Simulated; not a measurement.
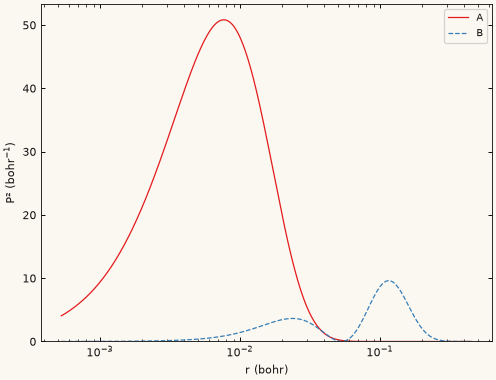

Am⁷⁹⁺ (Z = 95, 16 electrons); electrons: [Ne] 3s2 3p4 (3p1/2: 2, 3p3/2: 2). All numbers are computed, not measured: Dirac Kohn-Sham, BLYP, spin-unpolarised, spherical densities, finite nucleus (the in-house radial solver).

The plot shows the radial probability densities P² (large components) of 3p1/2 and 1s.

Q: Which curve belongs to which orbital?

Answer: A is 1s; B is 3p1/2. 1s: outer maximum at 0.00766 bohr, ⟨r⟩ = 0.0130 bohr, 0 nodes, eigenvalue −132.5 keV; 3p1/2: outer maximum at 0.115 bohr, ⟨r⟩ = 0.123 bohr, 1 node, eigenvalue −12.00 keV.

Cost: the run behind this took 0.06 s on one thread (processor not recorded).
